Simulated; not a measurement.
Run report: WH₆SClOF, geometry relaxation

- system: WH₆SClOF
- method: RHF/def2-SVP

The input holds or restrains some coordinates. It belongs to a series of runs on one base structure; here: pulled along the bonds that form and break, towards end A. Figures and captions count atoms from 1; the log counts them from 0 in places.

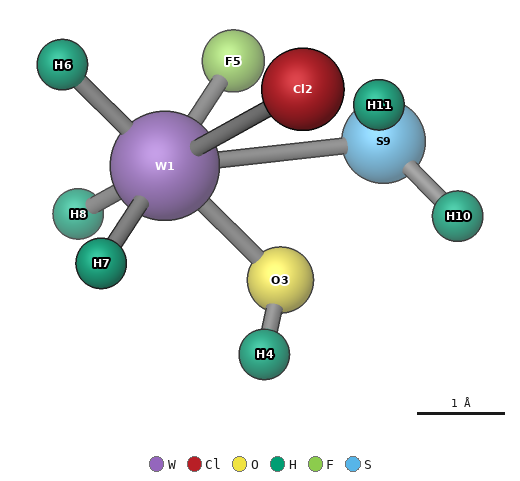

*The structure as given in the input (ball-and-stick view, seen at a tilt; atoms are numbered from 1 in the order of the input). Sticks mark near contacts.*

## Input file
```yaml
crystal:
  periodic: [false, false, false]
  atoms:
    - { symbol: W, position_ang: [0.0, 0.0, 0.0] }
    - { symbol: Cl, position_ang: [0.0, 0.0, 2.74] }
    - { symbol: O, position_ang: [1.94, 0.0, 0.0] }
    - { symbol: H, position_ang: [2.2771, -0.9519, -0.0197] }
    - { symbol: F, position_ang: [0.0, 1.85, 0.0] }
    - { symbol: H, position_ang: [-1.72, 0.0, 0.0] }
    - { symbol: H, position_ang: [0.0, -1.72, 0.0] }
    - { symbol: H, position_ang: [0.0, 0.0, -1.72] }
    - { symbol: S, position_ang: [1.7875, 1.8621, 0.8577] }
    - { symbol: H, position_ang: [2.8002, 1.2341, 1.5926] }
    - { symbol: H, position_ang: [1.0638, 1.1082, 2.1767] }
basis:
  gaussian: { orbitals: def2-SVP }
hamiltonian:
  xc: hf
relax:
  f_tol: 0.15
  max_steps: 25
  restrain:
    - { distance: [0, 8], at: 3.62, k: 30.0 }
    - { distance: [10, 1], at: 2.57, k: 30.0 }
    - { distance: [0, 1], at: 2.39, k: 30.0 }
    - { distance: [10, 8], at: 1.4, k: 30.0 }
```

Hardware: 2 threads of Intel Xeon (Granite Rapids), 32 GiB of memory available, shared host.

Run as:
```bash
dft run input.yaml --threads 2 --pin off --max-ram 3072MiB --backend cpu --events-out ev --progress --plain --runs-dir out
```

## Log
```
The last accepted step is kept in [file] (removed where the run ends without a failure and the disk answers)
Engine: dft, x86_64-unknown-linux-gnu
Functional definition: HF
  exchange = exact_x
  correlation = 0
1306 factors; integrals over basis functions are off by at most 3.9e-4 eV
mean field evaluation 1: about -29934.1679 eV, gradient 6.2e1 eV
mean field evaluation 2: about -29934.4544 eV, gradient 6.3e1 eV
mean field evaluation 4: about -29943.4718 eV, gradient 1.4e1 eV
mean field evaluation 8: about -29944.2572 eV, gradient 2.2e0 eV
mean field evaluation 16: about -29944.4169 eV, gradient 1.7e-1 eV
mean field evaluation 32: about -29944.0478 eV, gradient 2.1e0 eV
mean field evaluation 64: about -29944.1323 eV, gradient 1.4e0 eV
mean field evaluation 96: about -29942.7262 eV, gradient 1.9e0 eV
mean field evaluation 128: about -29921.2552 eV, gradient 7.4e1 eV
mean field evaluation 160: about -29936.0701 eV, gradient 1.7e1 eV
mean field evaluation 192: about -29942.9184 eV, gradient 1.8e0 eV
mean field evaluation 224: about -29942.7057 eV, gradient 1.0e0 eV
mean field -29944.41928590 eV, -1100.4371117005 hartree, gradient 2.5e-5 eV, S^2 0.000000; 1 other end points of the search recorded, 0 dependent functions left out
the calculation of the forces begins
reference -29944.41928590 eV, -1100.4371117005 hartree; 35, 35 occupied and 91, 91 virtual orbitals, 1306 factors
relax step   1: F+E_penalty+E_count = -29944.41928590 eV  Δ(F+E_penalty+E_count) = +0.000e0 eV  max|allowed force component| = 6.674e0 eV/Å  E_restraint = 28.26845306 eV  max|allowed force component, restraints' pulls added| = 2.298e1 eV/Å  Δτ_max = 0.0000 Å  (327 SCF iters, accepted)
  distance W 0 - S 8 = 2.7200 Å
  distance H 10 - Cl 1 = 1.6362 Å
  distance W 0 - Cl 1 = 2.7400 Å
  distance H 10 - S 8 = 1.6828 Å
these checks for a lower state are left out or cut short: starts, cluster_reference, orbital_swaps, neighbouring_geometries, increment
1306 factors; integrals over basis functions are off by at most 5.4e-4 eV
mean field -29946.09523888 eV, -1100.4987018365 hartree, gradient 1.4e-5 eV, S^2 0.000000; 0 other end points of the search recorded, 0 dependent functions left out
[... from here on the field's lines of each further geometry are left out, up to the last ...]
relax step   2: F+E_penalty+E_count = -29946.09523888 eV  Δ(F+E_penalty+E_count) = -1.676e0 eV  max|allowed force component| = 6.587e0 eV/Å  E_restraint = 12.16134406 eV  max|allowed force component, restraints' pulls added| = 1.691e1 eV/Å  Δτ_max = 0.1949 Å  (109 SCF iters, accepted)
relax step   3: F+E_penalty+E_count = -29948.31044408 eV  Δ(F+E_penalty+E_count) = -2.215e0 eV  max|allowed force component| = 6.596e0 eV/Å  E_restraint = 3.99385995 eV  max|allowed force component, restraints' pulls added| = 9.312e0 eV/Å  Δτ_max = 0.1950 Å  (61 SCF iters, accepted)
relax step   4: F+E_penalty+E_count = -29950.22392022 eV  Δ(F+E_penalty+E_count) = -1.913e0 eV  max|allowed force component| = 5.333e0 eV/Å  E_restraint = 0.88225124 eV  max|allowed force component, restraints' pulls added| = 5.105e0 eV/Å  Δτ_max = 0.1949 Å  (52 SCF iters, accepted)
relax step   5: F+E_penalty+E_count = -29951.79704087 eV  Δ(F+E_penalty+E_count) = -1.573e0 eV  max|allowed force component| = 3.310e0 eV/Å  E_restraint = 0.09127036 eV  max|allowed force component, restraints' pulls added| = 2.271e0 eV/Å  Δτ_max = 0.1946 Å  (51 SCF iters, accepted)
relax step   6: F+E_penalty+E_count = -29953.13918882 eV  Δ(F+E_penalty+E_count) = -1.342e0 eV  max|allowed force component| = 1.497e0 eV/Å  E_restraint = 0.02385477 eV  max|allowed force component, restraints' pulls added| = 1.359e0 eV/Å  Δτ_max = 0.1945 Å  (50 SCF iters, accepted)
relax step   7: F+E_penalty+E_count = -29954.01712624 eV  Δ(F+E_penalty+E_count) = -8.779e-1 eV  max|allowed force component| = 1.476e0 eV/Å  E_restraint = 0.02373188 eV  max|allowed force component, restraints' pulls added| = 1.324e0 eV/Å  Δτ_max = 0.1954 Å  (50 SCF iters, accepted)
relax step   8: F+E_penalty+E_count = -29954.27806903 eV  Δ(F+E_penalty+E_count) = -2.609e-1 eV  max|allowed force component| = 1.151e0 eV/Å  E_restraint = 0.02011312 eV  max|allowed force component, restraints' pulls added| = 8.744e-1 eV/Å  Δτ_max = 0.1999 Å  (45 SCF iters, accepted)
relax step   9: F+E_penalty+E_count = -29954.53999036 eV  Δ(F+E_penalty+E_count) = -2.619e-1 eV  max|allowed force component| = 9.416e-1 eV/Å  E_restraint = 0.02645201 eV  max|allowed force component, restraints' pulls added| = 9.416e-1 eV/Å  Δτ_max = 0.1950 Å  (49 SCF iters, accepted)
relax step  10: F+E_penalty+E_count = -29954.63729416 eV  Δ(F+E_penalty+E_count) = -9.730e-2 eV  max|allowed force component| = 9.719e-1 eV/Å  E_restraint = 0.02128835 eV  max|allowed force component, restraints' pulls added| = 7.208e-1 eV/Å  Δτ_max = 0.1947 Å  (44 SCF iters, accepted)
relax step  11: F+E_penalty+E_count = -29954.70800956 eV  Δ(F+E_penalty+E_count) = -7.072e-2 eV  max|allowed force component| = 8.072e-1 eV/Å  E_restraint = 0.01585737 eV  max|allowed force component, restraints' pulls added| = 3.777e-1 eV/Å  Δτ_max = 0.1730 Å  (45 SCF iters, accepted)
relax step  12: F+E_penalty+E_count = -29954.72268980 eV  Δ(F+E_penalty+E_count) = -1.468e-2 eV  max|allowed force component| = 7.039e-1 eV/Å  E_restraint = 0.01625384 eV  max|allowed force component, restraints' pulls added| = 3.520e-1 eV/Å  Δτ_max = 0.1064 Å  (46 SCF iters, accepted)
relax step  13: F+E_penalty+E_count = -29954.72353322 eV  Δ(F+E_penalty+E_count) = -8.434e-4 eV  max|allowed force component| = 8.478e-1 eV/Å  E_restraint = 0.01766824 eV  max|allowed force component, restraints' pulls added| = 7.338e-1 eV/Å  Δτ_max = 0.0712 Å  (45 SCF iters, rejected (line search))
the calculation of the forces begins
reference -29954.73171235 eV, -1100.8160863824 hartree; 35, 35 occupied and 91, 91 virtual orbitals, 1307 factors
relax step  14: F+E_penalty+E_count = -29954.73171235 eV  Δ(F+E_penalty+E_count) = -9.023e-3 eV  max|allowed force component| = 6.888e-1 eV/Å  E_restraint = 0.01749145 eV  max|allowed force component, restraints' pulls added| = 8.632e-2 eV/Å  Δτ_max = 0.0355 Å  (46 SCF iters, accepted)
```

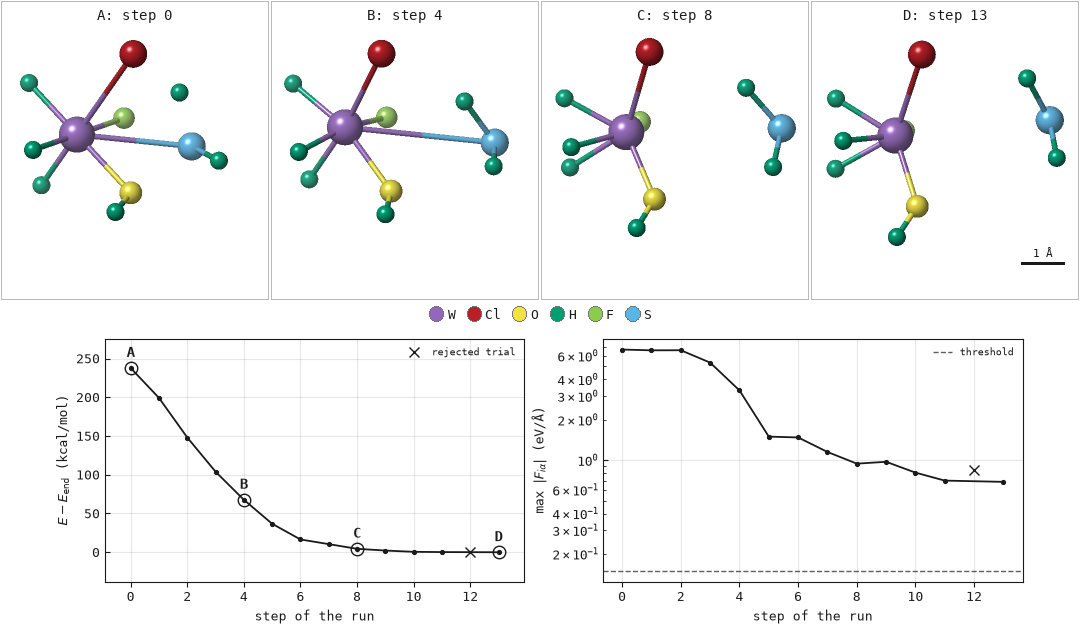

*Frames of the restrained relaxation (ball-and-stick view, seen at a tilt) above the curves, on which the letters mark them (the first geometry is step 0 here and step 1 in the log).*

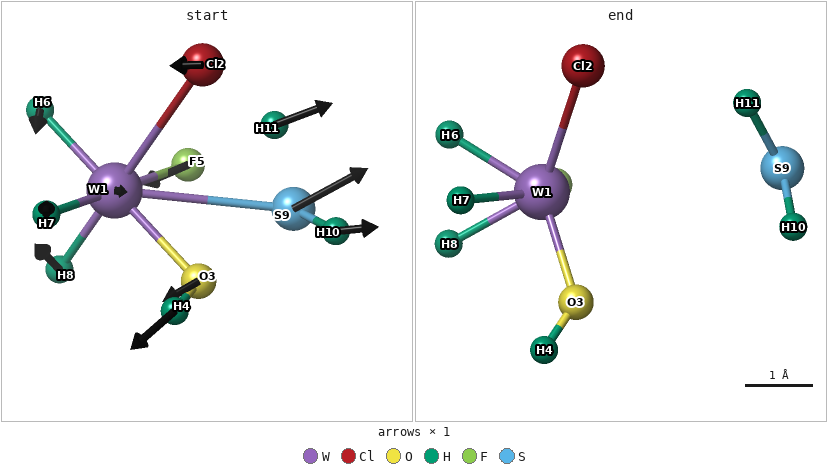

*Before (left) and after (right) the restrained relaxation, at one scale (ball-and-stick view, seen at a tilt). The black arrows give the displacements, at true length.*

S9 moves most after the best rigid fit: 1.31 Å. Largest moves by element: S 1.31 Å, H 0.95 Å, F 0.88 Å, O 0.64 Å, Cl 0.55 Å, W 0.20 Å. Among the contacts that change: W1–S9 2.720 → 3.612 Å, W1–Cl2 2.740 → 2.377 Å, S9–H11 1.683 → 1.371 Å, W1–H8 1.720 → 1.641 Å. Bonds break: W1–S9 (2.72 → 3.61 Å). Among the angles that change: Cl2–W1–H8 180.0° → 136.7°, F5–W1–H7 180.0° → 138.8°, O3–W1–H6 180.0° → 138.9°. After 13 geometry steps the energy has fallen by 237.8 kcal/mol. Largest force component: 6.7 eV/Å at the start, 0.69 eV/Å at the end. The line search rejected the trial step at point 12 (counted from 0) and went back. (Atoms are counted from 1 in the order of the input.)

```
  distance W 0 - S 8 = 3.6118 Å
  distance H 10 - Cl 1 = 2.5793 Å
  distance W 0 - Cl 1 = 2.3775 Å
  distance H 10 - S 8 = 1.3707 Å
1307 factors; integrals over basis functions are off by at most 7.1e-4 eV
mean field -29954.73171235 eV, -1100.8160863824 hartree, gradient 1.4e-5 eV, S^2 0.000000; 1 other end points of the search recorded, 0 dependent functions left out
the calculation of the forces begins
reference -29954.73171235 eV, -1100.8160863824 hartree; 35, 35 occupied and 91, 91 virtual orbitals, 1307 factors
Total energy: -29954.73171235 eV, -1100.8160863824 hartree
Atom 0 at     0.127776     0.123965     0.078729 Å, force     0.035273     0.123272     0.403727 eV/Å
Atom 1 at    -0.358318    -0.049798     2.399493 Å, force    -0.136076    -0.157177    -0.396194 eV/Å
Atom 2 at     1.816728    -0.509495    -0.409524 Å, force     0.012877    -0.004236     0.011781 eV/Å
Atom 3 at     2.116193    -1.268640    -0.885612 Å, force     0.007478    -0.009404    -0.028397 eV/Å
Atom 4 at    -0.386770     1.693226    -0.825702 Å, force     0.005180    -0.007861     0.030725 eV/Å
Atom 5 at    -1.459565    -0.287030    -0.116699 Å, force     0.019030    -0.002171     0.010789 eV/Å
Atom 6 at    -0.243964    -1.483067     0.084848 Å, force    -0.011003    -0.003901     0.025469 eV/Å
Atom 7 at    -0.380602    -0.596669    -1.305537 Å, force     0.004384     0.006766     0.003769 eV/Å
Atom 8 at     2.222396     2.442497     1.890364 Å, force    -0.624670    -0.616451     0.470594 eV/Å
Atom 9 at     3.237985     1.575884     1.931311 Å, force    -0.001310     0.015282    -0.001901 eV/Å
Atom 10 at     1.456741     1.741626     2.785629 Å, force     0.688836     0.655880    -0.530362 eV/Å
Dipole moment:     0.583084    -0.410583    -0.060155 e Å
```

## Trajectory as extended XYZ (Å, eV, eV/Å), 10 of the 14 frames kept, from step=1 to step=14
```
11
Properties=species:S:1:pos:R:3:forces:R:3 step=1 energy=-29944.41929
W     0.0000    0.0000    0.0000    0.7858  -2.0798   0.4762
Cl    0.0000    0.0000    2.7400    0.6249   0.5386  -0.5056
O     1.9400    0.0000    0.0000    1.7481  -6.6742  -1.9729
H     2.2771   -0.9519   -0.0197   -0.0159   2.2258  -0.4016
F     0.0000    1.8500    0.0000   -4.6940   5.0751  -3.0955
H    -1.7200    0.0000    0.0000   -0.6462  -0.2717   0.0314
H     0.0000   -1.7200    0.0000    0.0948  -0.5283   0.2937
H     0.0000    0.0000   -1.7200   -0.1605   0.1949   0.6993
S     1.7875    1.8621    0.8577    3.4687   0.2018   5.9929
H     2.8002    1.2341    1.5926   -0.0251   1.1159  -1.1217
H     1.0638    1.1082    2.1767   -1.1806   0.2019  -0.3961
11
Properties=species:S:1:pos:R:3:forces:R:3 step=2 energy=-29946.09524
W    -0.0926   -0.1051    0.0336    5.3653   4.7195   1.8815
Cl   -0.1079   -0.1137    2.6950   -0.9033  -1.0087  -1.5885
O     1.9292   -0.0330   -0.0066   -3.4184  -4.7935  -2.0040
H     2.2836   -0.9459   -0.0266    0.1852   0.9355  -0.0447
F    -0.0196    1.8638   -0.0172   -3.0321  -2.0648  -1.6598
H    -1.7362   -0.0047    0.0007   -1.7291  -0.4984  -0.7051
H    -0.0002   -1.7360    0.0039   -0.2898  -1.7948  -0.2688
H    -0.0030    0.0012   -1.7089   -0.8395  -0.5231   0.8906
S     1.8964    1.9753    0.9666    2.5385   1.6051   6.5868
H     2.8228    1.2379    1.5953    1.2178   0.8768  -0.3669
H     1.1762    1.2426    2.0913    0.9054   2.5464  -2.7212
11
Properties=species:S:1:pos:R:3:forces:R:3 step=4 energy=-29950.22392
W    -0.1257   -0.1373    0.1353    4.5778   5.3334   1.9028
Cl   -0.2752   -0.2934    2.5687   -0.5865  -0.5235  -1.5681
O     1.8294   -0.1198   -0.0427   -2.7371  -2.0375  -0.4253
H     2.2928   -0.9481   -0.0309    0.4544   0.0071  -0.3208
F    -0.0791    1.7883   -0.0426   -1.4136  -2.3811  -0.6812
H    -1.7886   -0.0202   -0.0360   -1.0217  -0.6791  -0.9699
H    -0.0068   -1.7943   -0.0255   -0.2990  -0.9279  -0.8470
H    -0.0402   -0.0319   -1.6631   -1.0074  -0.9043   1.4016
S     2.1195    2.2211    1.1707    0.5672   0.3738   2.4802
H     2.8929    1.2456    1.5922    1.7007   0.1417  -0.3091
H     1.3295    1.4724    2.0013   -0.2348   1.5973  -0.6633
11
Properties=species:S:1:pos:R:3:forces:R:3 step=5 energy=-29951.79704
W    -0.1048   -0.0973    0.1716    2.8972   3.3096   1.1858
Cl   -0.3177   -0.3342    2.5273   -0.5516  -0.4652  -0.8364
O     1.7859   -0.1760   -0.0472   -1.5839  -1.5166   0.0639
H     2.3123   -0.9623   -0.0555    0.4370  -0.0039  -0.4746
F    -0.1237    1.7624   -0.0785   -0.9252  -0.9350  -0.6164
H    -1.8049   -0.0669   -0.0879   -0.0758  -0.9188  -0.6657
H    -0.0294   -1.7933   -0.0729   -0.5271   0.0488  -0.7019
H    -0.0961   -0.0828   -1.5944   -0.8619  -0.7807   1.0867
S     2.2321    2.3227    1.2926   -0.1294  -0.8363   1.8708
H     2.9718    1.2488    1.5728    0.9547   0.4697  -0.3697
H     1.3231    1.5614    1.9993    0.3659   1.6285  -0.5425
11
Properties=species:S:1:pos:R:3:forces:R:3 step=7 energy=-29954.01713
W     0.0114    0.0643    0.1990   -0.4232  -0.5691  -0.1392
Cl   -0.3638   -0.2940    2.5118   -0.4405  -0.2209  -0.5921
O     1.7973   -0.3624   -0.0027    0.4478  -1.0686  -0.2241
H     2.3698   -1.0919   -0.2443   -0.4797   0.5427  -0.1078
F    -0.3283    1.8277   -0.3075   -0.3448  -0.0499  -0.3160
H    -1.6470   -0.3307   -0.1553    1.0646   0.0180   0.2170
H    -0.2108   -1.6051   -0.1935    0.0414   1.0622   0.1616
H    -0.2746   -0.2350   -1.4450   -0.2036  -0.1526   0.5822
S     2.3598    2.4250    1.6145   -0.6584  -1.4762   0.5892
H     3.1413    1.3133    1.5514   -0.2708   0.7530   0.0278
H     1.2935    1.6712    2.0990    1.2672   1.1614  -0.1985
11
Properties=species:S:1:pos:R:3:forces:R:3 step=8 energy=-29954.27807
W     0.0508    0.0954    0.1898   -0.6495  -0.6529  -0.0073
Cl   -0.3553   -0.2633    2.4953   -0.3794  -0.1729  -0.5132
O     1.7949   -0.4264   -0.0528    0.8744  -0.5970  -0.2899
H     2.2568   -1.1953   -0.3727   -0.2058   0.3321  -0.0277
F    -0.3355    1.8284   -0.3888   -0.2599   0.1161  -0.2899
H    -1.5685   -0.3554   -0.1218    0.7415   0.0491   0.1455
H    -0.1432   -1.5519   -0.1767   -0.2167   0.7132   0.1520
H    -0.2950   -0.2697   -1.4200   -0.1568  -0.0635   0.5131
S     2.3471    2.4532    1.6946   -0.7079  -1.1508   0.3992
H     3.1107    1.3446    1.5833   -0.1383   0.4828   0.0547
H     1.2859    1.7230    2.1971    1.0985   0.9438  -0.1363
11
Properties=species:S:1:pos:R:3:forces:R:3 step=10 energy=-29954.63729
W     0.1175    0.1316    0.1290    0.2895  -0.0554   0.1170
Cl   -0.4344   -0.1235    2.4231   -0.0460  -0.0856  -0.4469
O     1.8538   -0.4807   -0.2623   -0.0870  -0.5109  -0.3516
H     2.1554   -1.2872   -0.6810   -0.1699   0.6417   0.2949
F    -0.4200    1.7554   -0.6585    0.0282  -0.0283   0.0096
H    -1.4378   -0.3692   -0.0711   -0.0599   0.0240   0.0039
H    -0.1587   -1.4790   -0.0700   -0.0728  -0.0405   0.1392
H    -0.4087   -0.4375   -1.3309    0.0825   0.0191   0.1372
S     2.3089    2.4674    1.8262   -0.6667  -0.9719   0.3800
H     3.2068    1.4617    1.7996   -0.2557   0.2844   0.0491
H     1.3658    1.7435    2.5234    0.9577   0.7234  -0.3326
11
Properties=species:S:1:pos:R:3:forces:R:3 step=11 energy=-29954.70801
W     0.1174    0.1215    0.0827    0.0878   0.1298   0.4344
Cl   -0.3830   -0.0634    2.3978   -0.1066  -0.1581  -0.4138
O     1.8255   -0.4883   -0.3643    0.0573  -0.1057  -0.0458
H     2.1654   -1.2712   -0.7719   -0.0393   0.0541  -0.0410
F    -0.4107    1.7219   -0.7512   -0.0346   0.0150  -0.0509
H    -1.4550   -0.3424   -0.0789   -0.0755   0.0228   0.0004
H    -0.2052   -1.4940   -0.0008   -0.0054  -0.0277   0.0632
H    -0.4342   -0.5218   -1.3304    0.0756   0.0110   0.0550
S     2.2680    2.4404    1.8407   -0.5910  -0.7860   0.5159
H     3.2395    1.5154    1.9175   -0.1756   0.1711  -0.0105
H     1.4210    1.7643    2.6861    0.8072   0.6736  -0.5071
11
Properties=species:S:1:pos:R:3:forces:R:3 step=13 energy=-29954.72353 accepted=F
W     0.1417    0.1032    0.0773   -0.1714   0.8478   0.7409
Cl   -0.3665   -0.0230    2.3959   -0.1538  -0.2466  -0.4145
O     1.8274   -0.5321   -0.4021    0.0557  -0.1563  -0.1643
H     2.0980   -1.2774   -0.9155    0.1137  -0.0395   0.0012
F    -0.3611    1.6913   -0.8033    0.0266  -0.0967   0.0051
H    -1.4512   -0.2810   -0.1290    0.0323  -0.0351   0.0012
H    -0.2547   -1.4884    0.0969   -0.0416  -0.2310  -0.0438
H    -0.3733   -0.5925   -1.3152    0.0256  -0.0974  -0.0495
S     2.1908    2.4517    1.9050   -0.5582  -0.6420   0.4807
H     3.2203    1.6012    1.8916    0.0221   0.0213   0.0146
H     1.4772    1.7295    2.8257    0.6490   0.6757  -0.5715
11
Properties=species:S:1:pos:R:3:forces:R:3 step=14 energy=-29954.73171
W     0.1278    0.1240    0.0787    0.0353   0.1233   0.4037
Cl   -0.3583   -0.0498    2.3995   -0.1361  -0.1572  -0.3962
O     1.8167   -0.5095   -0.4095    0.0129  -0.0042   0.0118
H     2.1162   -1.2686   -0.8856    0.0075  -0.0094  -0.0284
F    -0.3868    1.6932   -0.8257    0.0052  -0.0079   0.0307
H    -1.4596   -0.2870   -0.1167    0.0190  -0.0022   0.0108
H    -0.2440   -1.4831    0.0848   -0.0110  -0.0039   0.0255
H    -0.3806   -0.5967   -1.3055    0.0044   0.0068   0.0038
S     2.2224    2.4425    1.8904   -0.6247  -0.6165   0.4706
H     3.2380    1.5759    1.9313   -0.0013   0.0153  -0.0019
H     1.4567    1.7416    2.7856    0.6888   0.6559  -0.5304
```

## Summary

| quantity | value |
| --- | --- |
| outcome | converged under the restraints of the input |
| total energy | −29954.7317 eV |
| mean-field energy | −29954.7317 eV |
| largest force (length of the vector) at the end, held atoms and coordinates included | 1.089 eV/Å |
| wall time | 31 s (CPU time 58 s) |
| peak memory | 0.39 GiB |
